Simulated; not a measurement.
SiNH₆SF: molecular dynamics (part 1 of 3)

SiNH₆SF, computed with UKS PBE-D4/def2-SVP.

It belongs to a series of runs on one base structure; here: dynamics from the highest image of the converged band. Figures and captions count atoms from 1; the log counts them from 0 in places.

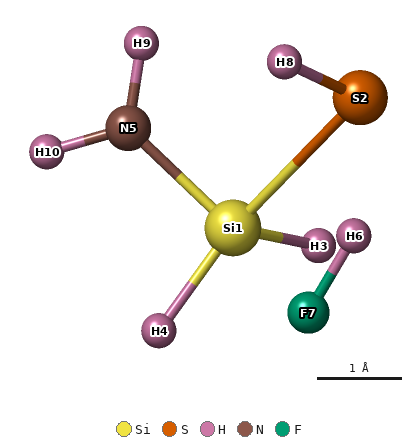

**Figure 1.** The structure as given in the input (ball-and-stick view, seen at a tilt; atoms are numbered from 1 in the order of the input). Bond lengths as drawn: F–H 1.07 Å, H–N 1.02 Å, H–S 1.36 Å, H–Si 1.50 to 1.51 Å, N–Si 1.73 Å and S–Si 2.44 Å.

Input file:
```yaml
crystal:
  periodic: [false, false, false]
  atoms:
    - { symbol: Si, position_ang: [-0.425455, -0.091941, -0.570178] }
    - { symbol: S, position_ang: [-0.047065, 1.424644, 1.299708] }
    - { symbol: H, position_ang: [-1.810933, 0.46318, -0.732947] }
    - { symbol: H, position_ang: [-0.012575, -0.662329, -1.904428] }
    - { symbol: "N", position_ang: [-0.082765, -1.479293, 0.396962] }
    - { symbol: H, position_ang: [0.594465, 1.876978, -0.266506] }
    - { symbol: F, position_ang: [0.69797, 1.494974, -1.263262] }
    - { symbol: H, position_ang: [1.143898, 0.877359, 1.677408] }
    - { symbol: H, position_ang: [-0.221387, -1.536248, 1.406819] }
    - { symbol: H, position_ang: [0.163948, -2.367323, -0.043575] }
magnetization:
  spin_polarized: true
basis:
  gaussian: { orbitals: def2-SVP }
hamiltonian:
  xc: pbe
  dispersion: d4
md:
  timestep: 0.5
  n_steps: 200
  ensemble: nve
  temperature: 300.0
  initial_velocities: maxwell_boltzmann
  seed: 2560
```

Hardware: 2 threads of INTEL XEON PLATINUM @ 2.30GHz (Emerald Rapids), 24 GiB of memory available, shared host.

Run as:
```bash
dft run input.yaml --threads 2 --pin off --max-ram 3072MiB --backend cpu --events-out ev --progress --plain --runs-dir out
```

The program's output:
```
Engine: dft, x86_64-unknown-linux-gnu
Functional definition: PBE
  parameter kappa = 0.804
  parameter beta = 0.06672455060314922
  exchange = pbe_x(kappa = kappa, mu = beta*pi^2/3)
  correlation = pbe_c(beta = beta)
1069 factors; their error is unknown
mean field evaluation 1: about -22987.7433 eV, gradient 4.5e1 eV
mean field evaluation 2: about -22952.5529 eV, gradient 8.8e1 eV
mean field evaluation 4: about -22995.6442 eV, gradient 7.9e0 eV
mean field evaluation 8: about -22995.8592 eV, gradient 2.3e-1 eV
mean field evaluation 16: about -22995.7877 eV, gradient 8.8e-5 eV
mean field -22995.78768032 eV, -845.0796101471 hartree, gradient 2.9e-5 eV, S^2 0.000000; 0 other end points of the search recorded, 0 dependent functions left out
the calculation of the forces begins
reference -22995.78771343 eV, -845.0796113637 hartree; 26, 26 occupied and 68, 68 virtual orbitals, 1069 factors
md step     0: t =     0.00 fs  T =   300.0 K  F+E_penalty+E_count = -22995.99474648 eV  E_kin = 0.310224 eV  conserved = -22995.68452249 eV  (29 SCF iters)
these checks for a lower state are left out or cut short: starts, cluster_reference, orbital_swaps, neighbouring_geometries, increment
1069 factors; their error is unknown
mean field -22995.78080648 eV, -845.0793575379 hartree, gradient 1.5e-5 eV, S^2 0.000000; 0 other end points of the search recorded, 0 dependent functions left out
the calculation of the forces begins
reference -22995.78083967 eV, -845.0793587578 hartree; 26, 26 occupied and 68, 68 virtual orbitals, 1069 factors
md step     1: t =     0.50 fs  T =   293.4 K  F+E_penalty+E_count = -22995.98778978 eV  E_kin = 0.303380 eV  conserved = -22995.68440998 eV  (31 SCF iters)
[... from here on the SCF iterations and repeated set-up lines of each step are left out, up to the last step ...]
md step     2: t =     1.00 fs  T =   274.6 K  F+E_penalty+E_count = -22995.96808039 eV  E_kin = 0.283969 eV  conserved = -22995.68411149 eV  (31 SCF iters)
md step     3: t =     1.50 fs  T =   248.1 K  F+E_penalty+E_count = -22995.94029253 eV  E_kin = 0.256566 eV  conserved = -22995.68372638 eV  (31 SCF iters)
md step     4: t =     2.00 fs  T =   219.6 K  F+E_penalty+E_count = -22995.91048907 eV  E_kin = 0.227125 eV  conserved = -22995.68336427 eV  (31 SCF iters)
md step     5: t =     2.50 fs  T =   194.6 K  F+E_penalty+E_count = -22995.88437885 eV  E_kin = 0.201261 eV  conserved = -22995.68311797 eV  (31 SCF iters)
md step     6: t =     3.00 fs  T =   176.8 K  F+E_penalty+E_count = -22995.86584256 eV  E_kin = 0.182800 eV  conserved = -22995.68304302 eV  (31 SCF iters)
md step     7: t =     3.50 fs  T =   167.2 K  F+E_penalty+E_count = -22995.85605202 eV  E_kin = 0.172906 eV  conserved = -22995.68314629 eV  (31 SCF iters)
md step     8: t =     4.00 fs  T =   164.4 K  F+E_penalty+E_count = -22995.85338293 eV  E_kin = 0.170003 eV  conserved = -22995.68337997 eV  (32 SCF iters)
md step     9: t =     4.50 fs  T =   164.9 K  F+E_penalty+E_count = -22995.85419074 eV  E_kin = 0.170541 eV  conserved = -22995.68364979 eV  (32 SCF iters)
md step    10: t =     5.00 fs  T =   164.8 K  F+E_penalty+E_count = -22995.85430454 eV  E_kin = 0.170464 eV  conserved = -22995.68384086 eV  (32 SCF iters)
md step    11: t =     5.50 fs  T =   161.4 K  F+E_penalty+E_count = -22995.85081388 eV  E_kin = 0.166952 eV  conserved = -22995.68386194 eV  (31 SCF iters)
md step    12: t =     6.00 fs  T =   154.5 K  F+E_penalty+E_count = -22995.84344980 eV  E_kin = 0.159754 eV  conserved = -22995.68369540 eV  (32 SCF iters)
md step    13: t =     6.50 fs  T =   146.4 K  F+E_penalty+E_count = -22995.83480049 eV  E_kin = 0.151375 eV  conserved = -22995.68342528 eV  (32 SCF iters)
md step    14: t =     7.00 fs  T =   141.0 K  F+E_penalty+E_count = -22995.82899103 eV  E_kin = 0.145785 eV  conserved = -22995.68320610 eV  (32 SCF iters)
md step    15: t =     7.50 fs  T =   141.3 K  F+E_penalty+E_count = -22995.82933605 eV  E_kin = 0.146162 eV  conserved = -22995.68317435 eV  (31 SCF iters)
md step    16: t =     8.00 fs  T =   147.9 K  F+E_penalty+E_count = -22995.83629733 eV  E_kin = 0.152940 eV  conserved = -22995.68335765 eV  (31 SCF iters)
md step    17: t =     8.50 fs  T =   158.0 K  F+E_penalty+E_count = -22995.84706329 eV  E_kin = 0.163404 eV  conserved = -22995.68365884 eV  (32 SCF iters)
md step    18: t =     9.00 fs  T =   167.4 K  F+E_penalty+E_count = -22995.85699378 eV  E_kin = 0.173067 eV  conserved = -22995.68392656 eV  (31 SCF iters)
md step    19: t =     9.50 fs  T =   172.0 K  F+E_penalty+E_count = -22995.86191910 eV  E_kin = 0.177872 eV  conserved = -22995.68404688 eV  (32 SCF iters)
md step    20: t =    10.00 fs  T =   170.1 K  F+E_penalty+E_count = -22995.85991121 eV  E_kin = 0.175919 eV  conserved = -22995.68399250 eV  (31 SCF iters)
md step    21: t =    10.50 fs  T =   162.4 K  F+E_penalty+E_count = -22995.85175855 eV  E_kin = 0.167947 eV  conserved = -22995.68381130 eV  (31 SCF iters)
md step    22: t =    11.00 fs  T =   151.5 K  F+E_penalty+E_count = -22995.84026653 eV  E_kin = 0.156680 eV  conserved = -22995.68358610 eV  (30 SCF iters)
md step    23: t =    11.50 fs  T =   140.8 K  F+E_penalty+E_count = -22995.82898138 eV  E_kin = 0.145585 eV  conserved = -22995.68339590 eV  (31 SCF iters)
md step    24: t =    12.00 fs  T =   133.1 K  F+E_penalty+E_count = -22995.82092681 eV  E_kin = 0.137630 eV  conserved = -22995.68329665 eV  (31 SCF iters)
md step    25: t =    12.50 fs  T =   130.0 K  F+E_penalty+E_count = -22995.81769413 eV  E_kin = 0.134380 eV  conserved = -22995.68331404 eV  (30 SCF iters)
md step    26: t =    13.00 fs  T =   131.1 K  F+E_penalty+E_count = -22995.81902369 eV  E_kin = 0.135582 eV  conserved = -22995.68344207 eV  (30 SCF iters)
md step    27: t =    13.50 fs  T =   134.7 K  F+E_penalty+E_count = -22995.82291753 eV  E_kin = 0.139277 eV  conserved = -22995.68364070 eV  (30 SCF iters)
md step    28: t =    14.00 fs  T =   137.8 K  F+E_penalty+E_count = -22995.82629434 eV  E_kin = 0.142454 eV  conserved = -22995.68384077 eV  (30 SCF iters)
md step    29: t =    14.50 fs  T =   137.5 K  F+E_penalty+E_count = -22995.82610628 eV  E_kin = 0.142149 eV  conserved = -22995.68395717 eV  (31 SCF iters)
md step    30: t =    15.00 fs  T =   132.2 K  F+E_penalty+E_count = -22995.82066280 eV  E_kin = 0.136741 eV  conserved = -22995.68392145 eV  (30 SCF iters)
md step    31: t =    15.50 fs  T =   122.7 K  F+E_penalty+E_count = -22995.81064786 eV  E_kin = 0.126924 eV  conserved = -22995.68372359 eV  (31 SCF iters)
md step    32: t =    16.00 fs  T =   111.9 K  F+E_penalty+E_count = -22995.79920282 eV  E_kin = 0.115762 eV  conserved = -22995.68344104 eV  (31 SCF iters)
md step    33: t =    16.50 fs  T =   103.9 K  F+E_penalty+E_count = -22995.79070073 eV  E_kin = 0.107486 eV  conserved = -22995.68321460 eV  (31 SCF iters, 3 dispersion substeps)
md step    34: t =    17.00 fs  T =   101.9 K  F+E_penalty+E_count = -22995.78858554 eV  E_kin = 0.105412 eV  conserved = -22995.68317307 eV  (31 SCF iters, 3 dispersion substeps)
md step    35: t =    17.50 fs  T =   106.5 K  F+E_penalty+E_count = -22995.79342902 eV  E_kin = 0.110081 eV  conserved = -22995.68334819 eV  (31 SCF iters, 3 dispersion substeps)
md step    36: t =    18.00 fs  T =   114.9 K  F+E_penalty+E_count = -22995.80246451 eV  E_kin = 0.118816 eV  conserved = -22995.68364851 eV  (31 SCF iters, 3 dispersion substeps)
md step    37: t =    18.50 fs  T =   122.9 K  F+E_penalty+E_count = -22995.81096434 eV  E_kin = 0.127044 eV  conserved = -22995.68392077 eV  (31 SCF iters, 3 dispersion substeps)
md step    38: t =    19.00 fs  T =   126.2 K  F+E_penalty+E_count = -22995.81458270 eV  E_kin = 0.130542 eV  conserved = -22995.68404078 eV  (32 SCF iters, 3 dispersion substeps)
md step    39: t =    19.50 fs  T =   123.1 K  F+E_penalty+E_count = -22995.81128650 eV  E_kin = 0.127314 eV  conserved = -22995.68397211 eV  (31 SCF iters, 3 dispersion substeps)
md step    40: t =    20.00 fs  T =   114.3 K  F+E_penalty+E_count = -22995.80198139 eV  E_kin = 0.118220 eV  conserved = -22995.68376146 eV  (31 SCF iters, 3 dispersion substeps)
md step    41: t =    20.50 fs  T =   102.8 K  F+E_penalty+E_count = -22995.78984474 eV  E_kin = 0.106346 eV  conserved = -22995.68349840 eV  (33 SCF iters, 3 dispersion substeps)
md step    42: t =    21.00 fs  T =    92.5 K  F+E_penalty+E_count = -22995.77894839 eV  E_kin = 0.095675 eV  conserved = -22995.68327374 eV  (33 SCF iters, 3 dispersion substeps)
md step    43: t =    21.50 fs  T =    86.7 K  F+E_penalty+E_count = -22995.77281754 eV  E_kin = 0.089664 eV  conserved = -22995.68315372 eV  (32 SCF iters, 3 dispersion substeps)
md step    44: t =    22.00 fs  T =    87.2 K  F+E_penalty+E_count = -22995.77335021 eV  E_kin = 0.090180 eV  conserved = -22995.68316984 eV  (32 SCF iters, 3 dispersion substeps)
md step    45: t =    22.50 fs  T =    93.8 K  F+E_penalty+E_count = -22995.78028343 eV  E_kin = 0.096965 eV  conserved = -22995.68331876 eV  (33 SCF iters, 3 dispersion substeps)
md step    46: t =    23.00 fs  T =   104.1 K  F+E_penalty+E_count = -22995.79124890 eV  E_kin = 0.107688 eV  conserved = -22995.68356117 eV  (32 SCF iters, 3 dispersion substeps)
md step    47: t =    23.50 fs  T =   114.7 K  F+E_penalty+E_count = -22995.80241890 eV  E_kin = 0.118593 eV  conserved = -22995.68382610 eV  (33 SCF iters, 3 dispersion substeps)
md step    48: t =    24.00 fs  T =   121.5 K  F+E_penalty+E_count = -22995.80966907 eV  E_kin = 0.125651 eV  conserved = -22995.68401770 eV  (33 SCF iters, 3 dispersion substeps)
md step    49: t =    24.50 fs  T =   121.9 K  F+E_penalty+E_count = -22995.81006453 eV  E_kin = 0.126014 eV  conserved = -22995.68405012 eV  (33 SCF iters, 3 dispersion substeps)
md step    50: t =    25.00 fs  T =   115.4 K  F+E_penalty+E_count = -22995.80318990 eV  E_kin = 0.119304 eV  conserved = -22995.68388556 eV  (33 SCF iters, 3 dispersion substeps)
md step    51: t =    25.50 fs  T =   104.5 K  F+E_penalty+E_count = -22995.79168293 eV  E_kin = 0.108109 eV  conserved = -22995.68357349 eV  (33 SCF iters, 3 dispersion substeps)
md step    52: t =    26.00 fs  T =    94.0 K  F+E_penalty+E_count = -22995.78042470 eV  E_kin = 0.097179 eV  conserved = -22995.68324606 eV  (32 SCF iters, 3 dispersion substeps)
md step    53: t =    26.50 fs  T =    88.4 K  F+E_penalty+E_count = -22995.77449247 eV  E_kin = 0.091436 eV  conserved = -22995.68305630 eV  (32 SCF iters, 3 dispersion substeps)
md step    54: t =    27.00 fs  T =    90.7 K  F+E_penalty+E_count = -22995.77684985 eV  E_kin = 0.093766 eV  conserved = -22995.68308429 eV  (32 SCF iters, 3 dispersion substeps)
md step    55: t =    27.50 fs  T =   100.4 K  F+E_penalty+E_count = -22995.78713318 eV  E_kin = 0.103843 eV  conserved = -22995.68329024 eV  (32 SCF iters, 3 dispersion substeps)
md step    56: t =    28.00 fs  T =   114.8 K  F+E_penalty+E_count = -22995.80222249 eV  E_kin = 0.118669 eV  conserved = -22995.68355384 eV  (32 SCF iters, 3 dispersion substeps)
md step    57: t =    28.50 fs  T =   129.9 K  F+E_penalty+E_count = -22995.81805532 eV  E_kin = 0.134299 eV  conserved = -22995.68375637 eV  (32 SCF iters, 3 dispersion substeps)
md step    58: t =    29.00 fs  T =   142.7 K  F+E_penalty+E_count = -22995.83145448 eV  E_kin = 0.147611 eV  conserved = -22995.68384321 eV  (31 SCF iters, 3 dispersion substeps)
md step    59: t =    29.50 fs  T =   152.0 K  F+E_penalty+E_count = -22995.84103474 eV  E_kin = 0.157208 eV  conserved = -22995.68382649 eV  (30 SCF iters, 3 dispersion substeps)
md step    60: t =    30.00 fs  T =   157.9 K  F+E_penalty+E_count = -22995.84707741 eV  E_kin = 0.163324 eV  conserved = -22995.68375315 eV  (30 SCF iters, 3 dispersion substeps)
md step    61: t =    30.50 fs  T =   161.6 K  F+E_penalty+E_count = -22995.85082037 eV  E_kin = 0.167150 eV  conserved = -22995.68367002 eV  (30 SCF iters, 3 dispersion substeps)
md step    62: t =    31.00 fs  T =   164.5 K  F+E_penalty+E_count = -22995.85368780 eV  E_kin = 0.170076 eV  conserved = -22995.68361157 eV  (30 SCF iters, 3 dispersion substeps)
md step    63: t =    31.50 fs  T =   167.4 K  F+E_penalty+E_count = -22995.85673150 eV  E_kin = 0.173140 eV  conserved = -22995.68359102 eV  (30 SCF iters, 3 dispersion substeps)
md step    64: t =    32.00 fs  T =   170.9 K  F+E_penalty+E_count = -22995.86036256 eV  E_kin = 0.176752 eV  conserved = -22995.68361055 eV  (30 SCF iters, 3 dispersion substeps)
md step    65: t =    32.50 fs  T =   174.7 K  F+E_penalty+E_count = -22995.86429876 eV  E_kin = 0.180636 eV  conserved = -22995.68366297 eV  (30 SCF iters)
md step    66: t =    33.00 fs  T =   177.9 K  F+E_penalty+E_count = -22995.86769682 eV  E_kin = 0.183967 eV  conserved = -22995.68372936 eV  (31 SCF iters)
md step    67: t =    33.50 fs  T =   179.6 K  F+E_penalty+E_count = -22995.86949362 eV  E_kin = 0.185718 eV  conserved = -22995.68377522 eV  (31 SCF iters)
md step    68: t =    34.00 fs  T =   179.1 K  F+E_penalty+E_count = -22995.86897753 eV  E_kin = 0.185219 eV  conserved = -22995.68375812 eV  (30 SCF iters)
md step    69: t =    34.50 fs  T =   176.8 K  F+E_penalty+E_count = -22995.86643725 eV  E_kin = 0.182782 eV  conserved = -22995.68365481 eV  (30 SCF iters)
md step    70: t =    35.00 fs  T =   174.0 K  F+E_penalty+E_count = -22995.86347153 eV  E_kin = 0.179977 eV  conserved = -22995.68349416 eV  (30 SCF iters)
md step    71: t =    35.50 fs  T =   173.2 K  F+E_penalty+E_count = -22995.86249332 eV  E_kin = 0.179130 eV  conserved = -22995.68336321 eV  (31 SCF iters)
md step    72: t =    36.00 fs  T =   176.0 K  F+E_penalty+E_count = -22995.86539270 eV  E_kin = 0.182032 eV  conserved = -22995.68336068 eV  (30 SCF iters)
md step    73: t =    36.50 fs  T =   182.3 K  F+E_penalty+E_count = -22995.87206604 eV  E_kin = 0.188541 eV  conserved = -22995.68352465 eV  (30 SCF iters)
md step    74: t =    37.00 fs  T =   189.6 K  F+E_penalty+E_count = -22995.87987221 eV  E_kin = 0.196078 eV  conserved = -22995.68379426 eV  (30 SCF iters)
md step    75: t =    37.50 fs  T =   193.9 K  F+E_penalty+E_count = -22995.88456248 eV  E_kin = 0.200519 eV  conserved = -22995.68404311 eV  (30 SCF iters)
md step    76: t =    38.00 fs  T =   191.5 K  F+E_penalty+E_count = -22995.88220356 eV  E_kin = 0.198050 eV  conserved = -22995.68415332 eV  (30 SCF iters)
md step    77: t =    38.50 fs  T =   180.8 K  F+E_penalty+E_count = -22995.87099593 eV  E_kin = 0.186922 eV  conserved = -22995.68407411 eV  (30 SCF iters)
md step    78: t =    39.00 fs  T =   162.7 K  F+E_penalty+E_count = -22995.85210026 eV  E_kin = 0.168270 eV  conserved = -22995.68383041 eV  (30 SCF iters)
md step    79: t =    39.50 fs  T =   141.0 K  F+E_penalty+E_count = -22995.82928092 eV  E_kin = 0.145782 eV  conserved = -22995.68349895 eV  (31 SCF iters)
md step    80: t =    40.00 fs  T =   120.4 K  F+E_penalty+E_count = -22995.80771612 eV  E_kin = 0.124541 eV  conserved = -22995.68317555 eV  (30 SCF iters)
md step    81: t =    40.50 fs  T =   105.9 K  F+E_penalty+E_count = -22995.79249322 eV  E_kin = 0.109548 eV  conserved = -22995.68294538 eV  (32 SCF iters)
md step    82: t =    41.00 fs  T =   100.9 K  F+E_penalty+E_count = -22995.78723862 eV  E_kin = 0.104371 eV  conserved = -22995.68286726 eV  (32 SCF iters)
md step    83: t =    41.50 fs  T =   106.6 K  F+E_penalty+E_count = -22995.79317899 eV  E_kin = 0.110219 eV  conserved = -22995.68296016 eV  (32 SCF iters)
md step    84: t =    42.00 fs  T =   121.5 K  F+E_penalty+E_count = -22995.80884311 eV  E_kin = 0.125646 eV  conserved = -22995.68319753 eV  (33 SCF iters)
md step    85: t =    42.50 fs  T =   142.2 K  F+E_penalty+E_count = -22995.83050330 eV  E_kin = 0.146996 eV  conserved = -22995.68350745 eV  (32 SCF iters)
md step    86: t =    43.00 fs  T =   163.9 K  F+E_penalty+E_count = -22995.85331520 eV  E_kin = 0.169525 eV  conserved = -22995.68379058 eV  (31 SCF iters)
md step    87: t =    43.50 fs  T =   182.7 K  F+E_penalty+E_count = -22995.87287634 eV  E_kin = 0.188924 eV  conserved = -22995.68395206 eV  (33 SCF iters)
```

Cost: the PBE-D4/def2-SVP dynamics run behind this (10 atoms in its input) needed 4.1 min on 2 threads of Intel Xeon Platinum 8581C (Emerald Rapids). The machine was shared, and the program was a development build.
